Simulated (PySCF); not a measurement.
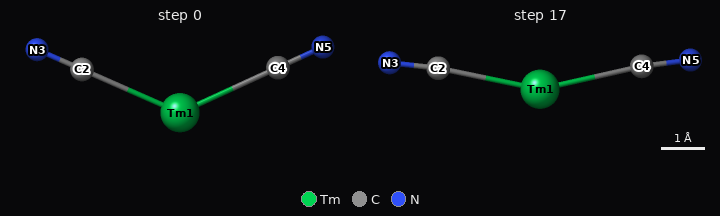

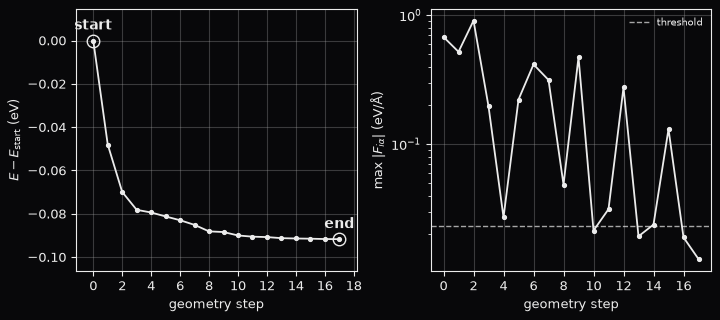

First and last geometry of a relaxation of TmC$_{2}$N$_{2}$, with the history of the run. The picture is a ball-and-stick view, seen face on.

All numbers below come from RKS PBE0, Tm lcecp-0-SVP with ECP59, C def2-SVP, N def2-SVP; non-relativistic Hamiltonian with scalar-relativistic core potentials; density fitting (PySCF).

The input:
```
mol = gto.M(atom='''
Tm     0.00000     0.00000    -0.30630
C      2.33260    -0.00000     0.73760
N      3.40050    -0.00000     1.21550
C     -2.33260     0.00000     0.73760
N     -3.40050     0.00000     1.21550''',
    basis={'Tm': 'lcecp-0-SVP', 'C': 'def2-SVP', 'N': 'def2-SVP'},
    ecp={'Tm': 'lcecp-0-SVP'},
    charge=0, spin=0)
mf = dft.RKS(mol, xc='PBE0')
mf.grids.atom_grid = (50, 194)  # f atoms: at least (60, 302), unpruned
mf = mf.density_fit()  # Tm AutoAux, C def2-universal-JKFIT, N def2-universal-JKFIT
mf.conv_tol = 1e-08; mf.max_cycle = 55
mf.kernel(dm0)
# quasi-Newton relaxation in Cartesian coordinates to a largest gradient under 0.00045 Eh/bohr, steps kept in the point group
```

Run as
```bash
OMP_NUM_THREADS=2 python run.py
```

> Read the history and describe the run.

It converged. Over 17 geometry steps the energy falls by 0.092 eV. Largest force component: 0.68 eV/Å at the start, 0.013 eV/Å at the end. The forces were under the threshold at step 10 (counted from 0), but the run went on from there. The largest move after the best rigid fit is that of Tm1, 0.55 Å. By element the largest moves are Tm 0.55 Å, N 0.36 Å, C 0.09 Å. Some distances before and after: Tm1–C2 2.556 → 2.476 Å. Bond angles that change, for instance: C2–Tm1–C4 131.8° → 155.8°, Tm1–C2–N3 180.0° → 174.7°. Cost: 52 s on 2 threads of Intel(R) Xeon(R) Platinum 8375C CPU @ 2.90GHz (Ice Lake), on a shared host, peak memory 0.71 GiB.
